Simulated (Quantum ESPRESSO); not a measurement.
# Bands of P along high-symmetry lines

A single layer of P with a hexagonal cell, 1.2 Å from its lowest to its highest nuclei, a = 3.283 Å in the plane. The plot shows bands calculated in Quantum ESPRESSO with the PBE functional (a plane-wave cutoff of 490 eV). Dots are the computed points. Zero is the top of the valence band.

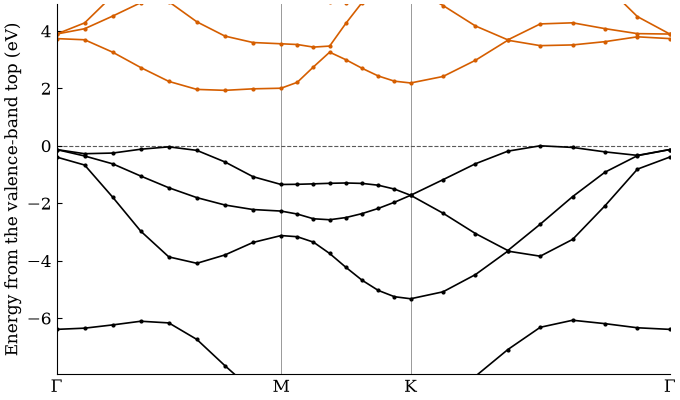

**Where on the path does the valence band peak?** Between K and Γ (about 50 % of the way from K).

**Where does the lowest empty state lie?** Between M and Γ (about 25 % of the way from M).

**Is the gap on this path direct, and how large is it?** Indirect, 1.93 eV; the smallest vertical gap is 2.12 eV.

PBE as a rule gives too small a gap, so the measured one is probably larger.

Measured cost of this study's runs, whether or not they are used above (Quantum ESPRESSO's pw.x, PBE, P, 2 atoms, cutoff 36 Ry), all on 4 MPI ranks of Arm Neoverse V1, shared host:

| run | k-mesh | wall time |
| --- | --- | --- |
| SCF | 12×12×1 | 3.5 s |
| bands at fixed density | – | 2.4 s |

Each time is that of one step. Some steps read the files of earlier runs, which need not all be listed here.

[This study's Quantum ESPRESSO runs used version 7.5.]
